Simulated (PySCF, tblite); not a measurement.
# C2H6BF: metal-cation adducts

What do calculations give for the metal-cation adducts of C2H6BF (`CB(C)F`)?

Programs: tblite 0.8.0 and PySCF 2.14.0, with routines of our own; each step states its level. All values are computed. Atoms count from 0.

## 1. The starting structure

10 atoms, charge 0, multiplicity 1; geometry from: start built from the parent or by distance geometry.

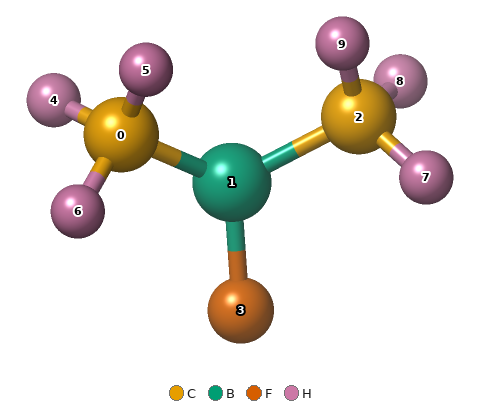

The starting geometry (carbon amber, boron teal, fluorine orange, hydrogen pink).

## 2. Relaxing the molecule with GFN2-xTB

Job settings and geometry (Å):

```
{"job": {"kind": "relax", "xc": "GFN2-xTB", "basis": "xTB"}, "charge": 0, "multiplicity": 1}
C     -1.308900     0.192700    -0.289800
B     -0.092100    -0.575000     0.314500
C      1.367900    -0.038300    -0.070400
F     -0.197600    -1.140400     1.649100
H     -1.877400    -0.492500    -0.927700
H     -1.026900     1.131200    -0.792800
H     -1.998000     0.497000     0.531700
H      1.914500     0.390000     0.812700
H      2.010200    -0.800600    -0.519400
H      1.226200     0.845100    -0.752900
```

Command:

```bash
> OMP_NUM_THREADS=1 python redox_run.py task.json out
```

This one command runs all jobs of the session in turn.

Output:

```text
step      E/eV     max force
  0    -362.53896    3.443
  1    -362.83586    2.053
  2    -362.96454    2.547
  3    -363.02938    0.889
  4    -363.06184    0.350
  5    -363.07615    0.368
  6    -363.09219    0.410
  7    -363.10779    0.346
  8    -363.12199    0.305
  9    -363.13656    0.371
 10    -363.15221    0.415
 11    -363.16559    0.362
 12    -363.17377    0.244
 13    -363.17782    0.148
 14    -363.18005    0.128
 15    -363.18157    0.114
 16    -363.18273    0.120
 17    -363.18367    0.109
 18    -363.18441    0.070
 19    -363.18499    0.056
 20    -363.18541    0.056
 21    -363.18567    0.045
 22    -363.18585    0.036
 23    -363.18601    0.042
 24    -363.18623    0.067
 25    -363.18647    0.085
 26    -363.18667    0.068
 27    -363.18678    0.034
 28    -363.18686    0.041
 29    -363.18693    0.036
 30    -363.18698    0.029
 31    -363.18702    0.017
 32    -363.18704    0.018
 33    -363.18705    0.019
 34    -363.18707    0.016
 35    -363.18708    0.009
 36    -363.12499    0.933
 37    -363.17028    0.454
 38    -363.18523    0.324
 39    -363.18783    0.198
 40    -363.18896    0.041
 41    -363.18903    0.038
 42    -363.18918    0.013
 43    -363.18919    0.012
 44    -363.18921    0.012
 45    -363.18922    0.012
 46    -363.18924    0.014
 47    -363.18926    0.010
 48    -363.18927    0.009
```

The steps of the relaxation: (not every step is listed) (the energy doesn't fall at every step)

```csv
step,energy from step 0 (eV),largest force (eV/Å)
0,0.0000,3.4434
1,-0.2969,2.0528
2,-0.4256,2.5472
3,-0.4904,0.8891
4,-0.5229,0.3498
5,-0.5372,0.3681
6,-0.5532,0.4100
7,-0.5688,0.3461
8,-0.5830,0.3054
11,-0.6266,0.3623
14,-0.6411,0.1276
17,-0.6447,0.1088
20,-0.6465,0.0565
23,-0.6471,0.0415
26,-0.6477,0.0677
29,-0.6480,0.0356
32,-0.6481,0.0180
35,-0.6481,0.0092
38,-0.6463,0.3242
41,-0.6501,0.0383
43,-0.6502,0.0119
44,-0.6503,0.0122
45,-0.6503,0.0119
46,-0.6503,0.0141
47,-0.6503,0.0101
48,-0.6503,0.0085
```

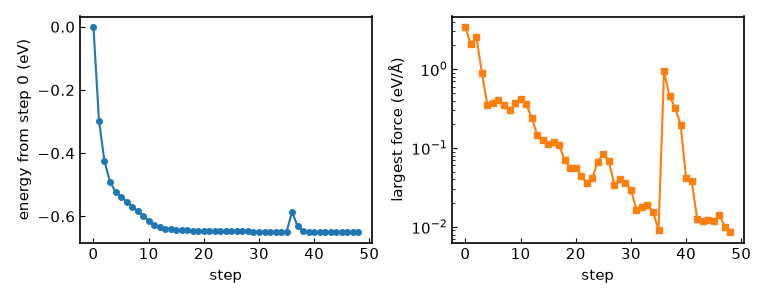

Energy and force, step by step.

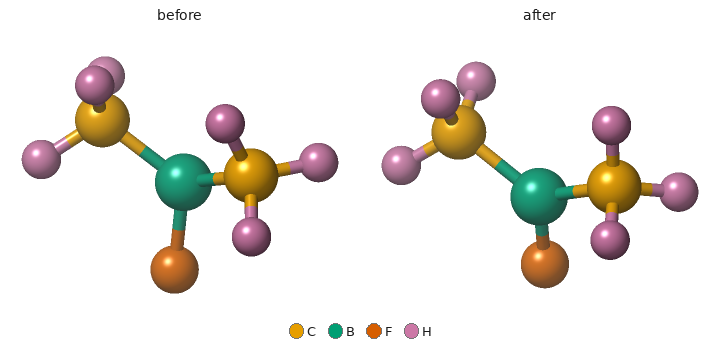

Before and after, at one scale.

Distances of close pairs at the start and the end, largest changes first:

```csv
bond,before (Å),after (Å),change (Å)
B1–F3,1.453,1.328,-0.126
C2–H9,1.125,1.085,-0.040
C2–H7,1.123,1.090,-0.034
C0–H6,1.115,1.087,-0.027
B1–C2,1.602,1.579,-0.023
C0–B1,1.560,1.579,+0.018
C0–H5,1.102,1.086,-0.016
C0–H4,1.095,1.090,-0.005
```

The end geometry stands in the next job.

## 3. Vibrational analysis with GFN2-xTB

Job settings and geometry (Å):

```
{"job": {"kind": "ir", "xc": "GFN2-xTB", "basis": "xTB"}, "charge": 0, "multiplicity": 1}
C     -1.377581     0.237398    -0.220151
B     -0.054362    -0.345794     0.413982
C      1.413021     0.011115    -0.048148
F     -0.181996    -1.219576     1.405459
H     -1.712913    -0.423973    -1.019268
H     -1.244478     1.220217    -0.662227
H     -2.189729     0.287322     0.501351
H      1.923507     0.565202     0.739142
H      2.000472    -0.891489    -0.207288
H      1.454901     0.610410    -0.951944
```

Output:

```text
mode    cm-1     km/mol
  1      25.5      1.72
  2      42.6      1.84
  3     279.4      0.28
  4     347.7      4.13
  5     372.4      9.71
  6     691.4      0.14
  7     723.1      0.74
  8     864.7      5.07
  9     892.9      0.48
 10     896.1    173.83
 11    1145.7    259.63
 12    1262.3    355.93
 13    1378.4     74.03
 14    1383.4     18.00
 15    1475.7      1.85
 16    1478.4      1.00
 17    1481.5      3.56
 18    1484.1      3.02
 19    3004.4      8.92
 20    3009.4     26.47
 21    3029.1     14.20
 22    3041.3     19.87
 23    3054.9     14.32
 24    3063.1     37.69
ZPE 205.922  H(298)-E 224.629  G(298)-E 130.095 kJ/mol  S 317.07 J/(mol K)
```

Which atoms move in the most intense modes:

```
cm⁻¹  km/mol                               atoms
 896   173.8           B1 28 %, H4 16 %, H7 15 %
1146   259.6                             B1 71 %
1262   355.9                    B1 69 %, F3 19 %
1378    74.0  H7 18 %, H8 17 %, H4 13 %, H9 12 %
1383    18.0  H4 18 %, H6 16 %, H5 14 %, H7 13 %
3009    26.5                    H7 73 %, H8 14 %
3041    19.9                             H6 91 %
3063    37.7                             H9 88 %
```

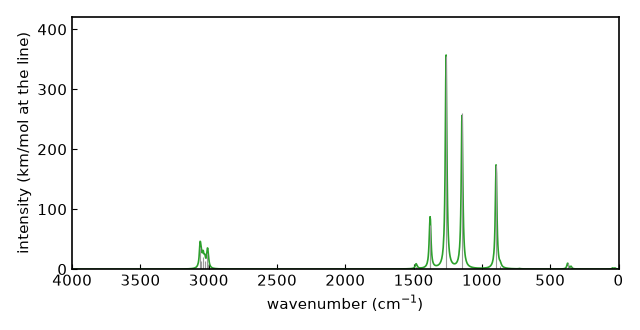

The infrared spectrum from these modes, unscaled. Lines are broadened to a width of 14 cm⁻¹ (Lorentzian).

## 4. Optimising the geometry at PBE0-D3(BJ)/def2-SVP

Settings changed since step 3:

```diff
@@ -1,2 +1,2 @@
-{"job": {"kind": "ir", "xc": "GFN2-xTB", "basis": "xTB"}, "charge": 0, "multiplicity": 1}
+{"job": {"xc": "PBE0", "basis": "def2-SVP", "d3": "d3bj", "grid": 1, "kind": "geom"}, "charge": 0, "multiplicity": 1}
 C     -1.377581     0.237398    -0.220151
```

Output:

```text
step   0  E = -204.21250869  max force = 0.012640
step   1  E = -204.21363836  max force = 0.002343
step   2  E = -204.21368918  max force = 0.000360
step   3  E = -204.21372590  max force = 0.000658
step   4  E = -204.21378280  max force = 0.001092
step   5  E = -204.21383121  max force = 0.000842
step   6  E = -204.21385292  max force = 0.000270
step   7  E = -204.21385517  max force = 0.000094
optimisation converged
```

It took 12 s on 1 thread of Arm Neoverse V2, shared host.

Step by step:

```csv
step,energy from step 0 (eV),largest force component (eV/Å)
0,0.0000,0.6500
1,-0.0307,0.1205
2,-0.0321,0.0185
3,-0.0331,0.0338
4,-0.0347,0.0562
5,-0.0360,0.0433
6,-0.0366,0.0139
7,-0.0366,0.0048
```

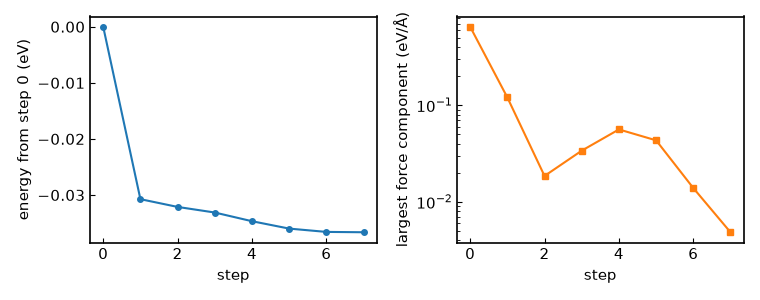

Energy and largest force along the relaxation.

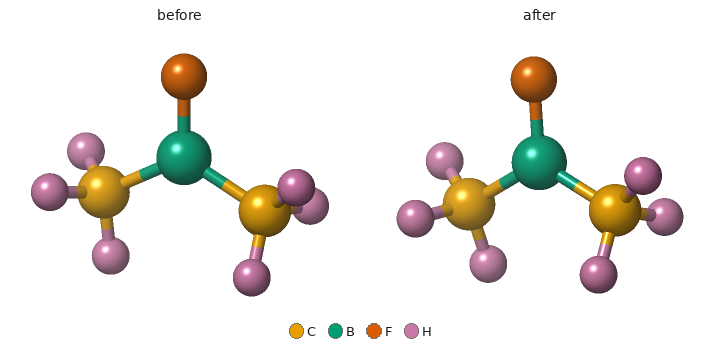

Before and after, at one scale.

Distances of close pairs at the start and the end, largest changes first:

```csv
bond,before (Å),after (Å),change (Å)
C2–H7,1.090,1.106,+0.017
C0–H4,1.090,1.106,+0.016
C0–H5,1.086,1.100,+0.015
C2–H9,1.085,1.099,+0.014
C0–B1,1.579,1.566,-0.013
B1–C2,1.579,1.567,-0.012
C0–H6,1.087,1.100,+0.012
C2–H8,1.089,1.101,+0.012
```

The final coordinates are the input of the step that follows.

```
                         at the end point                value
  point group (found at 0.08 Å tolerance)                   C1
rotational constants (GHz, main isotopes)  8.884, 7.363, 4.236
                        dipole moment (D)                 1.32
```

## 5. Single point (C2H6BF): wB97X-D3(BJ)/def2-TZVP

Geometry: PBE0-D3(BJ)/def2-SVP.

Job settings and geometry (Å):

```
{"job": {"kind": "sp", "xc": "wB97X", "basis": "def2-TZVP", "d3": "d3bj", "grid": 2}, "charge": 0, "multiplicity": 1}
C     -1.369985     0.297875     0.050467
B     -0.001443    -0.388135     0.382154
C      1.369112    -0.048849    -0.297055
F      0.003200    -1.339364     1.321220
H     -1.783008    -0.203540    -0.844751
H     -1.259226     1.359318    -0.217744
H     -2.111416     0.191749     0.855642
H      1.880838     0.689088     0.348911
H      2.033783    -0.923841    -0.358725
H      1.267658     0.413876    -1.289049
```

Output:

```text
coarse grid: 8064 points
cycle   1  E = -204.7080712375  dE =  2.757e-01  |g| = 5.209e-01  |ddm| = 2.047e+00
cycle   2  E = -204.7177247616  dE = -9.654e-03  |g| = 5.634e-01  |ddm| = 5.254e-01
cycle   3  E = -204.7599610859  dE = -4.224e-02  |g| = 4.417e-02  |ddm| = 2.424e-01
cycle   4  E = -204.7603991657  dE = -4.381e-04  |g| = 1.996e-02  |ddm| = 4.459e-02
cycle   5  E = -204.7604993918  dE = -1.002e-04  |g| = 3.004e-03  |ddm| = 1.733e-02
cycle   6  E = -204.7605021674  dE = -2.776e-06  |g| = 4.884e-04  |ddm| = 3.727e-03
final grid: 77464 points
cycle   7  E = -204.7519048178  dE = -6.345e-05  |g| = 7.640e-03  |ddm| = 3.290e-02
cycle   8  E = -204.7519048233  dE = -5.462e-09  |g| = 7.795e-03  |ddm| = 7.143e-03
cycle   9  E = -204.7519124312  dE = -7.608e-06  |g| = 4.913e-04  |ddm| = 3.015e-03
cycle  10  E = -204.7519124757  dE = -4.453e-08  |g| = 1.928e-04  |ddm| = 3.989e-04
cycle  11  E = -204.7519124853  dE = -9.622e-09  |g| = 2.485e-05  |ddm| = 1.564e-04
converged SCF energy = -204.7519124853
```

Wall time 3.2 s (1 thread of Arm Neoverse V2, shared host); peak memory 0.7 GiB.

## 6. Geometry optimisation with GFN2-xTB

This step treats C₂H₆BCuF+, `CB(C)F.[Cu+]`.

Job settings and geometry (Å):

```
{"job": {"kind": "relax", "xc": "GFN2-xTB", "basis": "xTB"}, "charge": 1, "multiplicity": 1}
C     -1.353700     0.291800     0.045200
B     -0.012200    -0.379500     0.359100
C      1.386600    -0.056500    -0.293900
F      0.000700    -1.324700     1.300600
H     -1.786200    -0.207400    -0.833400
H     -1.270200     1.357600    -0.226500
H     -2.111000     0.197600     0.844600
H      1.892300     0.698100     0.353900
H      2.042800    -0.930700    -0.360000
H      1.258300     0.411200    -1.283700
Cu    -0.177400    -2.872600     2.567100
```

Output:

```text
step      E/eV     max force
  0    -456.90022    2.546
  1    -457.02076    0.791
  2    -457.03815    0.305
  3    -457.04551    0.291
  4    -457.04899    0.230
  5    -457.05066    0.100
  6    -457.05113    0.042
  7    -457.05134    0.061
  8    -457.05169    0.089
  9    -457.05206    0.083
 10    -457.05235    0.042
 11    -457.05254    0.041
 12    -457.05274    0.047
 13    -457.05299    0.067
 14    -457.05321    0.058
 15    -457.05335    0.029
 16    -457.05345    0.027
 17    -457.05356    0.044
 18    -457.05374    0.059
 19    -457.05394    0.059
 20    -457.05409    0.031
 21    -457.05417    0.022
 22    -457.05421    0.018
 23    -457.05425    0.021
 24    -457.05429    0.016
 25    -457.05432    0.015
 26    -457.05435    0.017
 27    -457.05437    0.016
 28    -457.05438    0.012
 29    -457.05439    0.009
```

Step by step:

| step | energy from step 0 (eV) | largest force (eV/Å) |
| --- | --- | --- |
| 0 | 0.0000 | 2.5458 |
| 1 | -0.1205 | 0.7905 |
| 2 | -0.1379 | 0.3049 |
| 3 | -0.1453 | 0.2909 |
| 4 | -0.1488 | 0.2296 |
| 5 | -0.1504 | 0.1001 |
| 6 | -0.1509 | 0.0423 |
| 7 | -0.1511 | 0.0615 |
| 8 | -0.1515 | 0.0894 |
| 9 | -0.1518 | 0.0831 |
| 10 | -0.1521 | 0.0425 |
| 11 | -0.1523 | 0.0411 |
| 12 | -0.1525 | 0.0468 |
| 13 | -0.1528 | 0.0668 |
| 14 | -0.1530 | 0.0582 |
| 15 | -0.1531 | 0.0289 |
| 16 | -0.1532 | 0.0269 |
| 17 | -0.1533 | 0.0436 |
| 18 | -0.1535 | 0.0592 |
| 19 | -0.1537 | 0.0592 |
| 20 | -0.1539 | 0.0314 |
| 21 | -0.1540 | 0.0223 |
| 22 | -0.1540 | 0.0181 |
| 23 | -0.1540 | 0.0214 |
| 24 | -0.1541 | 0.0156 |
| 25 | -0.1541 | 0.0147 |
| 26 | -0.1541 | 0.0171 |
| 27 | -0.1542 | 0.0162 |
| 28 | -0.1542 | 0.0119 |
| 29 | -0.1542 | 0.0092 |

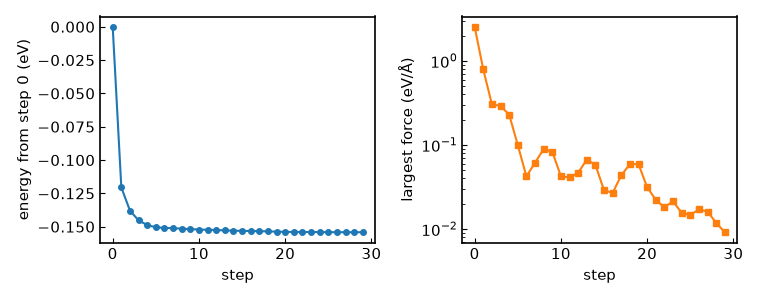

Energy and largest force along the relaxation.

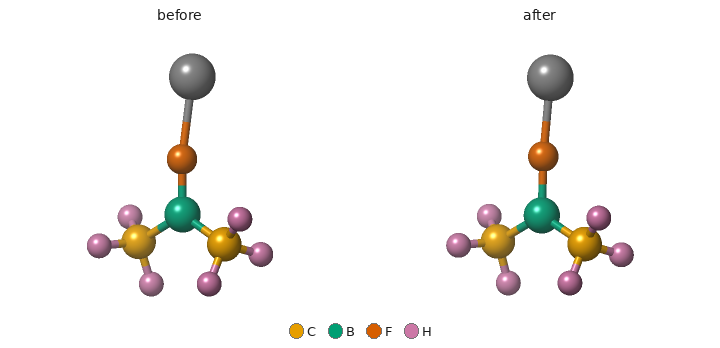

Before and after, at one scale.

Close pairs (by a distance rule), those that changed most:

| bond | before (Å) | after (Å) | change (Å) |
| --- | --- | --- | --- |
| F3–Cu10 | 2.008 | 1.909 | -0.099 |
| B1–F3 | 1.334 | 1.424 | +0.090 |
| B1–C2 | 1.577 | 1.551 | -0.026 |
| C2–H7 | 1.116 | 1.092 | -0.024 |
| C0–B1 | 1.533 | 1.551 | +0.019 |
| C0–H6 | 1.105 | 1.087 | -0.018 |
| C0–H5 | 1.103 | 1.086 | -0.017 |
| C2–H9 | 1.102 | 1.086 | -0.017 |

The final coordinates are the input of the step that follows.

## 7. Infrared spectrum with GFN2-xTB

Job settings and geometry (Å):

```
{"job": {"kind": "ir", "xc": "GFN2-xTB", "basis": "xTB"}, "charge": 1, "multiplicity": 1}
C     -1.379347     0.295496     0.040769
B     -0.002425    -0.358493     0.329389
C      1.385694    -0.046987    -0.288838
F     -0.017422    -1.401904     1.298430
H     -1.830067    -0.180077    -0.832626
H     -1.306784     1.348724    -0.215726
H     -2.093015     0.183144     0.852850
H      1.908745     0.679982     0.335822
H      2.035943    -0.917091    -0.338999
H      1.328930     0.402834    -1.275325
Cu    -0.160367    -2.820781     2.567333
```

Output:

```text
mode    cm-1     km/mol
  1     -30.6      0.08
  2      31.4      3.07
  3      65.6      5.82
  4      73.3      5.49
  5     190.2      6.05
  6     319.6     11.07
  7     329.5      1.77
  8     361.0     11.64
  9     671.1     58.73
 10     701.2     60.54
 11     816.8     45.05
 12     851.1     42.66
 13     864.9    167.46
 14    1047.2    354.12
 15    1214.6    243.62
 16    1367.7    173.37
 17    1374.6     38.25
 18    1430.1     27.03
 19    1433.0      1.54
 20    1449.1     19.92
 21    1452.2      0.22
 22    2987.9      0.80
 23    2989.4      4.91
 24    3046.7      5.87
 25    3051.8      7.81
 26    3061.0      2.92
 27    3070.3      1.55
ZPE 205.051  H(298)-E 229.597  G(298)-E 116.941 kJ/mol  S 377.85 J/(mol K)
```

The strongest bands and the atoms that carry them (share of the mass-weighted mode):

```
cm⁻¹  km/mol                               atoms
 671    58.7  F3 28 %, H4 19 %, H7 19 %, C0 14 %
 701    60.5  F3 21 %, C2 11 %, H5 11 %, H7 11 %
 817    45.0  C2 18 %, C0 18 %, H8 18 %, H6 17 %
 851    42.7  H6 16 %, H8 15 %, H9 13 %, C0 12 %
 865   167.5  B1 23 %, H5 15 %, H7 13 %, H9 12 %
1047   354.1                    B1 48 %, H9 11 %
1215   243.6                             B1 70 %
1368   173.4  H7 18 %, H4 16 %, H8 14 %, H5 13 %
```

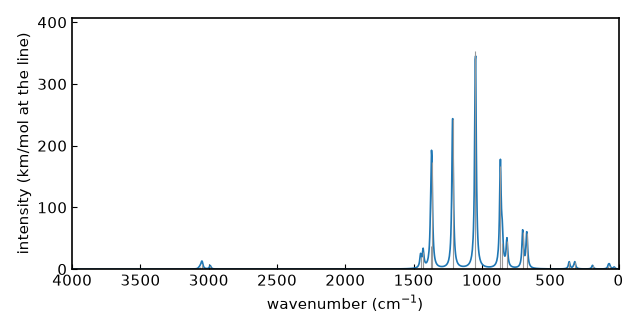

The infrared spectrum from these modes, unscaled. Lines are broadened to a width of 14 cm⁻¹ (Lorentzian).

## 8. Geometry optimisation at PBE0-D3(BJ)/def2-SVP

This step treats C2H6BCuF+, `CB(C)F.[Cu+]`.

Settings changed since step 7:

```diff
@@ -1,2 +1,2 @@
-{"job": {"kind": "ir", "xc": "GFN2-xTB", "basis": "xTB"}, "charge": 1, "multiplicity": 1}
+{"job": {"xc": "PBE0", "basis": "def2-SVP", "d3": "d3bj", "grid": 1, "kind": "geom"}, "charge": 1, "multiplicity": 1}
 C     -1.379347     0.295496     0.040769
```

Output:

```text
step   0  E = -1843.98481101  max force = 0.008992
step   1  E = -1843.98635128  max force = 0.003205
step   2  E = -1843.98649662  max force = 0.000597
step   3  E = -1843.98649566  max force = 0.000598
step   4  E = -1843.98650193  max force = 0.000701
step   5  E = -1843.98650567  max force = 0.000675
step   6  E = -1843.98651248  max force = 0.000698
step   7  E = -1843.98653068  max force = 0.001220
step   8  E = -1843.98658402  max force = 0.001762
step   9  E = -1843.98662133  max force = 0.001019
step  10  E = -1843.98665979  max force = 0.001305
step  11  E = -1843.98670325  max force = 0.001692
step  12  E = -1843.98676464  max force = 0.005662
step  13  E = -1843.98691842  max force = 0.004444
step  14  E = -1843.98728271  max force = 0.002663
step  15  E = -1843.98756477  max force = 0.001950
step  16  E = -1843.98904713  max force = 0.007738
step  17  E = -1843.98951477  max force = 0.003780
step  18  E = -1843.99000735  max force = 0.009255
step  19  E = -1843.99028515  max force = 0.006692
step  20  E = -1843.99070543  max force = 0.003708
step  21  E = -1843.99035245  max force = 0.004887
step  22  E = -1843.99099799  max force = 0.002586
step  23  E = -1843.99105657  max force = 0.000780
step  24  E = -1843.99106805  max force = 0.000169
optimisation converged
```

Wall time 1.8 min (1 thread of Arm Neoverse V2, shared host).

Along the way: (the energy doesn't fall at every step)

```
step  energy from step 0 (eV)  largest force component (eV/Å)
   0                   0.0000                          0.4624
   1                  -0.0419                          0.1648
   2                  -0.0459                          0.0307
   3                  -0.0458                          0.0308
   4                  -0.0460                          0.0360
   5                  -0.0461                          0.0347
   6                  -0.0463                          0.0359
   7                  -0.0468                          0.0627
   8                  -0.0482                          0.0906
   9                  -0.0493                          0.0524
  10                  -0.0503                          0.0671
  11                  -0.0515                          0.0870
  12                  -0.0532                          0.2912
  13                  -0.0573                          0.2285
  14                  -0.0673                          0.1369
  15                  -0.0749                          0.1003
  16                  -0.1153                          0.3979
  17                  -0.1280                          0.1944
  18                  -0.1414                          0.4759
  19                  -0.1490                          0.3441
  20                  -0.1604                          0.1907
  21                  -0.1508                          0.2513
  22                  -0.1684                          0.1330
  23                  -0.1700                          0.0401
  24                  -0.1703                          0.0087
```

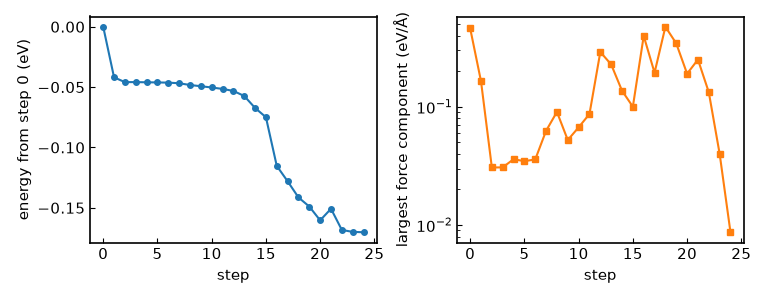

Energy and force, step by step.

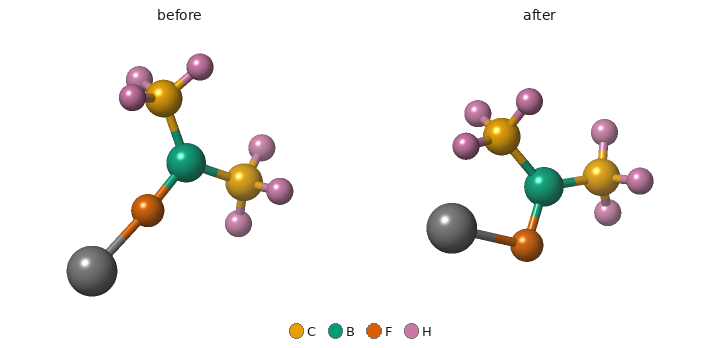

Before and after, at one scale.

Close pairs (by a distance rule), those that changed most:

```
   bond  before (Å)  after (Å)  change (Å)
H6–Cu10       3.962      1.850      -2.112
C0–Cu10       4.193      2.477      -1.716
F3–Cu10       1.909      2.084      +0.175
  C0–H6       1.087      1.130      +0.044
  B1–F3       1.424      1.383      -0.041
  C0–B1       1.551      1.576      +0.025
  C0–H5       1.086      1.103      +0.017
  C2–H7       1.092      1.108      +0.016
```

The final coordinates are the input of the step that follows.

```csv
at the end point,value
point group (found at 0.08 Å tolerance),C1
"rotational constants (GHz, main isotopes)","8.096, 1.825, 1.518"
```

[end of part 1 of 3]
